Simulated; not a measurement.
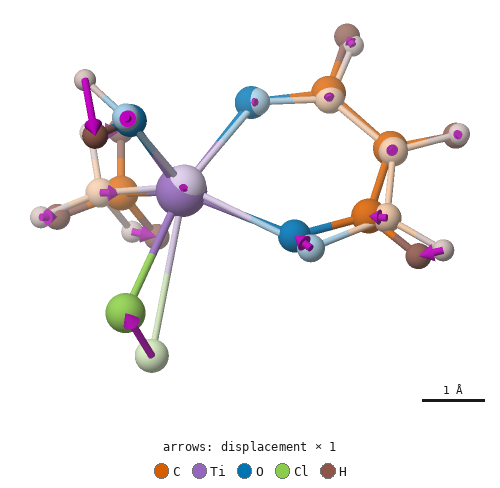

A relaxation of C4H7ClO3Ti (coarse preliminary run). The starting structure is drawn faded, the final one solid; purple arrows show the displacements, at their true length. The two geometries are superimposed by the best rigid fit.

Style: ball-and-stick. Shown at a tilt.

The start comes from a force field.

Theory: RKS PBE-D4/def2-SVP. (force threshold 0.03 eV/Å; at most 200 steps)

### Describe the change and its energy.

The largest move after the best rigid fit is that of an H atom, 1.20 Å. Largest moves by element: H 1.20 Å, Cl 1.04 Å, O 0.38 Å, C 0.34 Å, Ti 0.12 Å. Among the contacts that change: Cl–Ti 2.784 → 2.246 Å, O–Ti 2.335 → 2.007 Å, C–Ti 2.320 → 2.095 Å, O–Ti 2.001 → 1.781 Å. Bond angles that change, for instance: Cl–Ti–O 138.5° → 163.1°, O–Ti–Cl 119.0° → 102.0°, Cl–Ti–O 75.9° → 89.6°. Among other motions, torsion angles change about O–Ti by about 120°. Over 27 accepted moves (33 points after the start) the energy falls by 3.175 eV. Largest force component: 6.3 eV/Å at the start, 0.015 eV/Å at the end. The line search rejected the trial steps at points 5, 9, 20, 23, 26, 29 of the run, counted from 0.

Cost: the run behind this (16 atoms in its input) took 49 s of wall time on one NVIDIA H100 GPU, with 4 threads of AMD EPYC 7R13. Command: `dft run in.yaml --threads 4 --pin off --events-out ev --progress --plain --max-ram 66560MiB --backend cuda --devices 0, --max-vram 37GiB`. The host and GPU were shared, so the time is rough. The program was a development build.
